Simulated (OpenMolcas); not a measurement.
**C3H4O (SMILES CC=C=O) at MP2/ANO-S-VDZP**

We compute energy and forces of C3H4O. 

The results are computed with OpenMolcas 26.06.

9 further runs of the same task are left out: 9 set aside as unsound or not needed.

## (1) The molecule

C3H4O has 8 atoms, charge 0, and is taken as a singlet. SMILES: `CC=C=O`. The shape is that of a PBE0-D4/def2-TZVP optimisation.

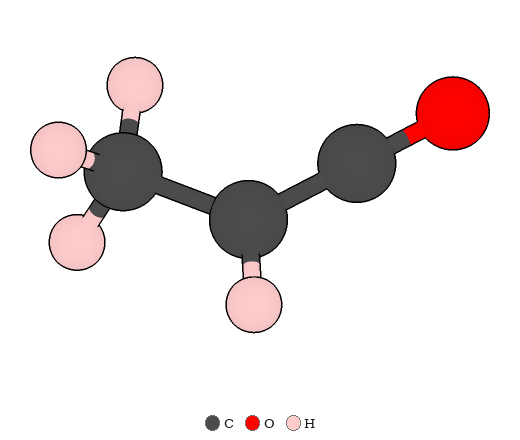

The structure, seen from a chosen angle (carbon dark grey, oxygen red, hydrogen pink).

## (2) Energy and gradient at MP2/ANO-S-VDZP

File job.input:

```
&GATEWAY
Coord
8
bohr
C     -0.99637700     1.50626290    -0.34706710
C     -0.16434948    -1.06521972     0.51922115
C      2.12146324    -1.94220382     0.18400263
O      4.15085902    -2.71629233    -0.11540557
H     -2.55439949     1.36793495    -1.69650163
H     -1.63744769     2.65523528     1.24551849
H      0.54303170     2.51887264    -1.26983926
H     -1.46278030    -2.32464659     1.48003350
Basis=ANO-S-VDZP
Group=NoSym
&SEWARD
&SCF
PrOrbitals=1 1
&MBPT2
Frozen=4
Grdt
&ALASKA
```

Run with:

```bash
$ export MOLCAS_MEM=1860
$ pymolcas job.input > job.log
```

Output:

```text
--- Start Module: gateway ---
[...]
--- Stop Module: gateway /rc=_RC_ALL_IS_WELL_ ---
[...]
      Basis functions           76
[...]
       Convergence after  13 Iterations
[...]
::    Total SCF energy                               -190.8002298577
[...]
      Total spin, S                                     0.0000000000
[...]
      Total electronic charge=   30.000000
      Total            charge=   -0.000000
[...]
--- Start Module: mbpt2 ---
[...]
WARNING!
Default frozen orbitals as non valence orbitals is overwritten by user input.
Default values:   4
[...]
       Reference weight ( Cref**2 )         =        0.83396
::    Total MBPT2 energy                             -191.3717345995
[...]
      Dipole Moment (debye):
      Origin of the operator (angstrom)=    0.6873   -0.5404    0.0206
                   X= -1.4380E+00               Y=  7.8640E-01               Z=  1.0743E-01           Total=  1.6425E+00
      Quadrupole Moment (debye*angstrom):
[...]
      Total MBPT2 calculations                           2.60      3.41
--- Stop Module: mbpt2 /rc=_RC_ALL_IS_WELL_ ---
[...]
--- Start Module: alaska ---
[...]
 *              Molecular gradients               *
 **************************************************
  Irreducible representation: a
 ------------------------------------------------------------------------------------------
                              X                       Y                       Z
 ------------------------------------------------------------------------------------------
  C1                2.91720526438422E-03   -5.77922024276400E-03    1.61866698881674E-03
  C2                2.63009546921289E-02   -8.07814471000737E-03   -4.74289115552917E-03
  C3                1.27491836634248E-02   -5.08969759550829E-03   -1.78390823854446E-03
  O4               -4.78713198878715E-02    1.82983401607251E-02    7.04413953253091E-03
  H5                4.07686380606798E-03    7.30424934280077E-04    3.61280854534840E-03
  H6                1.55013376241797E-03   -2.80340262324685E-03   -4.46201303676386E-03
  H7               -5.19037475125206E-03   -2.70579613336608E-03    2.80668416915630E-03
  H8                5.46735345066907E-03    5.42749620991900E-03   -4.09348680500865E-03
[...]
--- Stop Module: alaska /rc=_RC_ALL_IS_WELL_ ---
[...]
```

Wall time 22 s (1 thread of Arm Neoverse V1, shared host); peak memory 0.43 GiB.

## (3) Summary of results

Level: MP2/ANO-S-VDZP, 4 core orbitals frozen.

```
                                   quantity          value
                               total energy  -191.37173 Eh
         dipole moment (mean-field density)         2.27 D
        HOMO energy (Hartree–Fock orbitals)       -9.48 eV
        LUMO energy (Hartree–Fock orbitals)        2.82 eV
      HOMO–LUMO gap (Hartree–Fock orbitals)       12.30 eV
correlation energy (4 core orbitals frozen)     -571.5 mEh
                   largest force on an atom     2.660 eV/Å
```

**Reading.** The largest force is 2.66 eV/Å: the shape isn't a stationary point for this species at this level.
